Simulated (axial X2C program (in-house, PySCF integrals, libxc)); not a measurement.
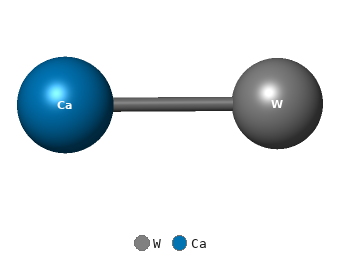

**Figure 1.** The molecule at the reference distance of 2.992 Å.

Relativistic diatomic calculation, with input and output: WCa

System: WCa, single determinant with Ω = 3.
Method: PBE0, two-component X2C with atomic mean-field Coulomb and Gaunt terms, W dyall-cv3z, Ca dyall-cv3z (cores contracted) (axial X2C program (in-house, PySCF integrals, libxc)).

The program's output:
```
two-component X2C + atomic mean field  PBE0
basis functions 290  fitting functions 1234  grid points 5805
iter        total energy     max residual
   1     -16822.415032127     5.17e-05
   2     -16822.415032149     4.05e-05
   3     -16822.415032166     8.82e-06
   4     -16822.415032168     1.28e-05
converged
one-electron -23592.51556175  Coulomb 6887.19084014  exact exchange -89.72164646  xc functional -274.98361543  nuclear repulsion 261.75878080  atomic mean-field constant -14.14382948
```

The points of the curve:

```tsv
R (Å)	E (hartree)	dipole (D; origin at the first atom, positive when the second is positive)	highest filled (eV)	lowest empty (eV)
2.812	−16822.412980	1.19	−3.95	−1.88
2.902	−16822.414597	1.30	−4.00	−1.91
2.992	−16822.415032	1.42	−4.04	−1.94
3.097	−16822.414430	1.56	−4.09	−1.98
3.201	−16822.412947	1.70	−4.13	−2.02
```

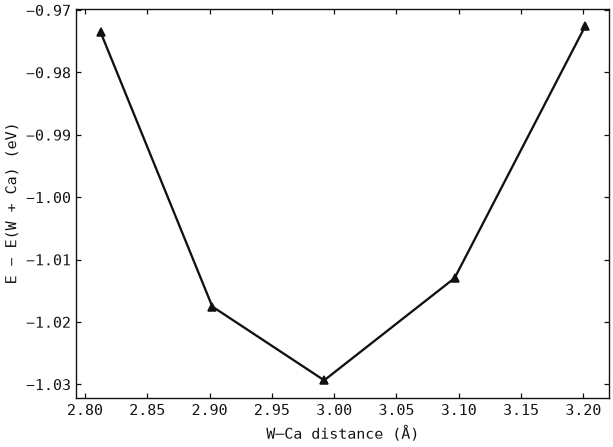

**Figure 2.** Energy at 5 bond lengths, for one set of occupations held fixed; the line joins the points. A polynomial of degree 3 through 5 points gives rₑ = 2.987 Å, ωₑ = 159.2 cm⁻¹ and Bₑ = 0.05756 cm⁻¹. The minimum lies 1.03 eV below W + Ca, each computed as one determinant at the same level.

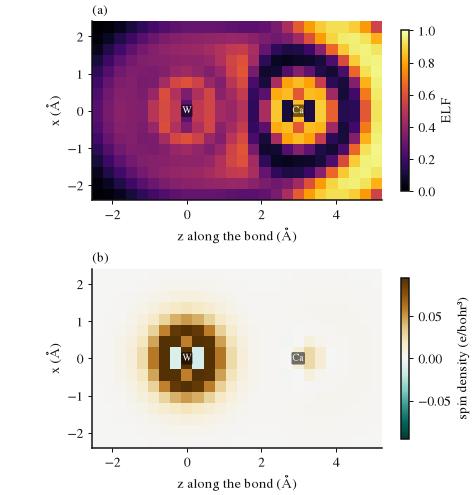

**Figure 3.** (a) electron localisation function; (b) spin density, in a plane that holds the axis, at 2.99 Å, on points 0.3 Å apart (one half computed, the other mirrored); the structure near the nuclei is finer than these points.

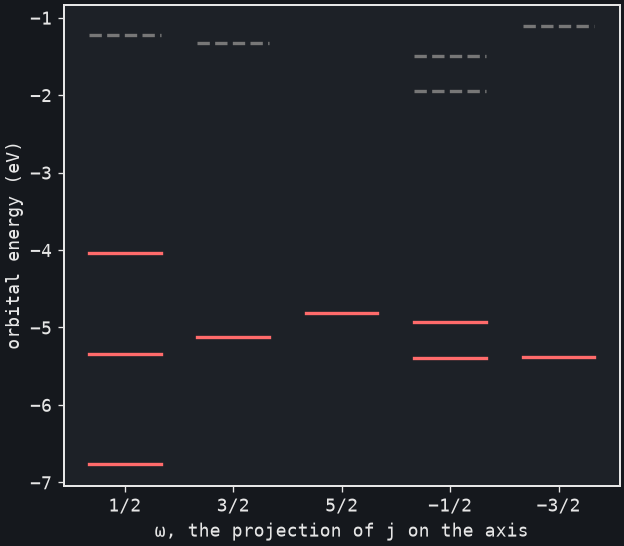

**Figure 4.** Orbital energies near the frontier at 2.99 Å, filled (solid) and empty (dashed). The highest filled spinor (1/2; 48 % Ca s, 23 % Ca p) lies at −4.04 eV, the lowest empty one (−1/2; 34 % Ca p, 28 % Ca s) at −1.94 eV.

Input:
```
{"zs": [74, 20], "q": 0, "bas": ["dyall-cv3z", "dyall-cv3z"], "levels": ["PBE0", "HF", "TPSSh"], "cc": true, "r0": 3.08, "thr": -1.0, "nmax": 90, "npts": 10, "nst": 2, "ntry": 6}
```

The line is the task of a batch: nuclear charges, charge, bases, the levels to run, a first guess of the distance and further settings. This report covers PBE0 with spin-orbit coupling. The log is that of the reference distance 2.992 Å, started from orbitals converged before.

The run was one of a batch that the task file lists, launched with:
```bash
python <driver script> task.json out
```

Summary:

- outcome: converged
- bond length rₑ: 2.987 Å
- ωₑ: 159.2 cm⁻¹
- energy at the minimum: −16822.41504 hartree
- depth below the fragments: 1.03 eV
- hardware: 1 thread of AMD EPYC (Zen 5), 24 GiB of memory available, shared host
- wall time: 20 s
- peak memory: 0.73 GiB

Notes:

To bear in mind: 5 of the 10 points asked for were kept.
